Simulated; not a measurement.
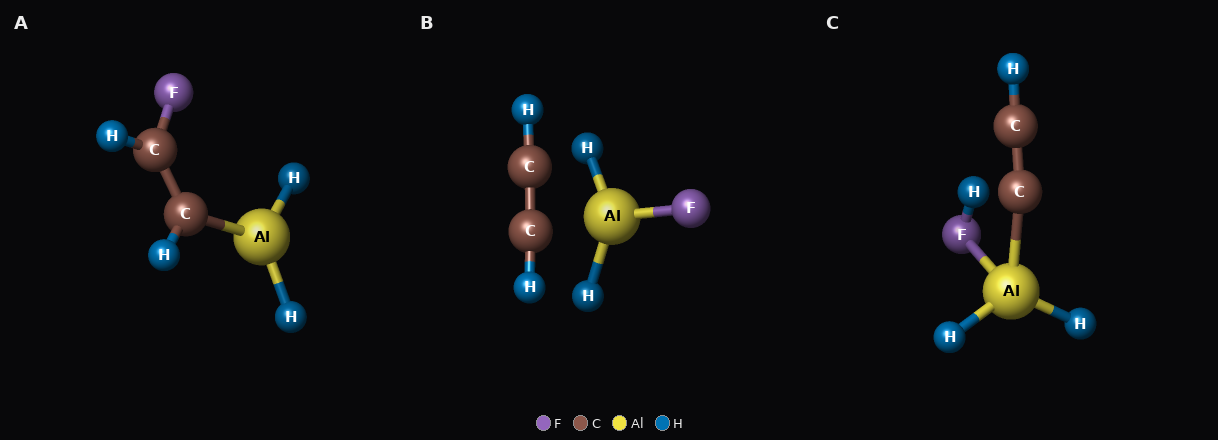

3 stationary structures of one formula. Geometries: PBE-D4/def2-SVP. Electronic energies: PBE-D4/def2-SVP, without zero-point energy. No frequency run is at hand to confirm each as a minimum. Each is one conformer, not always the lowest.

Question: Which is lowest in energy, and by how much?

Answer: B is lowest; A lies 0.433 eV above it (Cs), C lies 1.001 eV above it (Cs).

Run times: 3 timed runs behind this (inputs of 8 atoms) took 27 to 41 s of wall time each, on 2 threads of Arm Neoverse V1. The hosts were shared, and the program was a development build.
